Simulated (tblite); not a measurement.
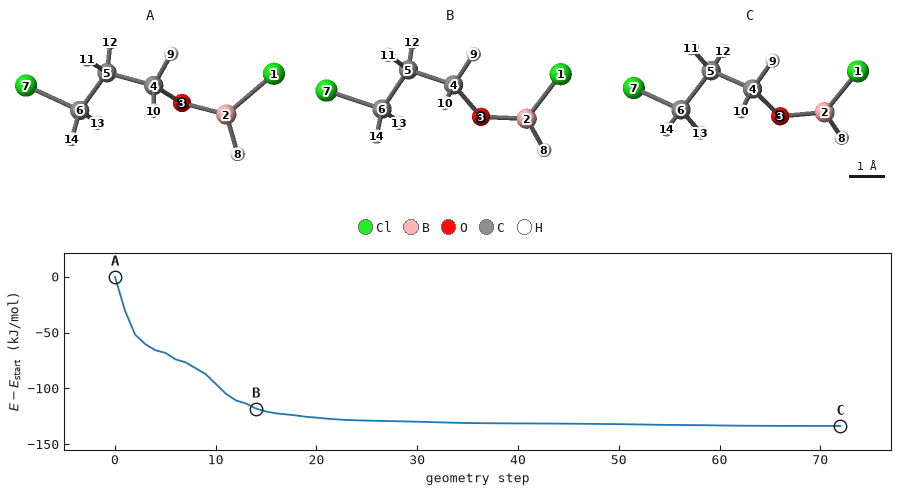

Frames of a relaxation of C3H7BCl2O, marked on the history of the run. A ball-and-stick model, seen at a tilt.

Computed with tblite 0.8.0, GFN2-xTB geometry optimisation, gas phase. 

**What happens along the run?**

After 72 geometry steps the energy has fallen by 133.6 kJ/mol. The atom that moves furthest after the best rigid fit is H8 (1.08 Å). Largest moves by element: H 1.08 Å, O 0.58 Å, Cl 0.52 Å, B 0.36 Å, C 0.28 Å. Near-neighbour distances that change, for instance: B2–O3 1.448 → 1.317 Å, Cl1–B2 1.839 → 1.736 Å, C5–H12 1.134 → 1.091 Å, C4–C5 1.490 → 1.529 Å. Bond angles that change, for instance: B2–O3–C4 108.9° → 127.2°, C4–C5–C6 115.9° → 110.9°, O3–C4–H9 105.2° → 110.2°. Among other motions, groups turn about B2–O3 by about 75°, O3–C4 by about 55°. From step 0 to 14: O and H atoms move most (0.60 Å), energy −118.1 kJ/mol. From step 14 to 72: H8 moves most (0.52 Å), energy −15.5 kJ/mol.

Timing: the GFN2-xTB geometry optimisation behind this (14 atoms in its input) took 2.1 s (wall time) on one thread of Intel Xeon at 2.5 GHz, with a peak memory of 0.18 GiB. The host was shared, so the time is rough.
